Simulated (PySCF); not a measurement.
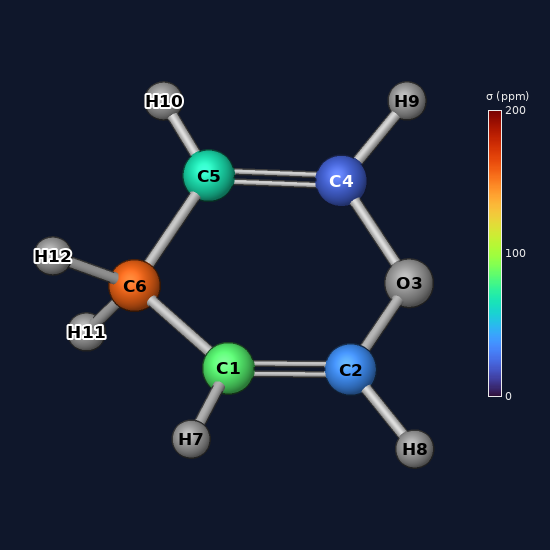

Atoms are coloured by their isotropic NMR shieldings (C only, the others grey). Geometry: a frame of a GFN2-xTB molecular-dynamics simulation, not a minimum. Properties computed with GIAO PBE0/pcSseg-1 NMR shielding, non-relativistic, gas phase (PySCF 2.14.0).

Q: Which C atom is the most shielded (lowest chemical shift)?

A: C6 (156.6 ppm).

Q: Which C atom is the least shielded (highest chemical shift)?

A: C4 (23.8 ppm).

Q: How wide is the range of C shifts?

A: 132.8 ppm.

Give the isotropic NMR shieldings of the C atoms atom by atom.

```
atom  σ (ppm)
  C1     84.2
  C2     38.1
  C4     23.8
  C5     67.2
  C6    156.6
```

Timing: the PBE0/pcSseg-1 NMR shielding run behind this (12 atoms in its input) took 27 s of wall time on one thread (processor not recorded).
